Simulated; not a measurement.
# Se on the Ti(0001) surface

Se atoms on one face of a Ti(0001) slab of four planes, one for every four atoms of the outermost plane. The atoms were relaxed with PBE. Deeper planes are drawn paler.

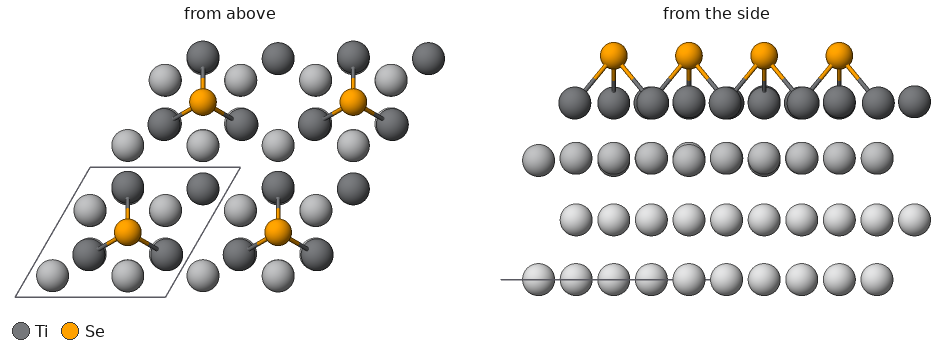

Each Se sits in a hollow between three atoms, 1.84 Å above the outermost plane of Ti, with Se–Ti distances of 2.56 Å. No atom of the second plane lies below it, which makes it the fcc hollow. Whether another site would be lower in energy isn't told by this run.

Cost of the run (relaxation of atoms and DOS, PBE, Ti16Se, 17 atoms, k-mesh 6×6×1, cutoff 420 eV): 2.4 min of wall time on 4 threads of Arm Neoverse V1, shared host.
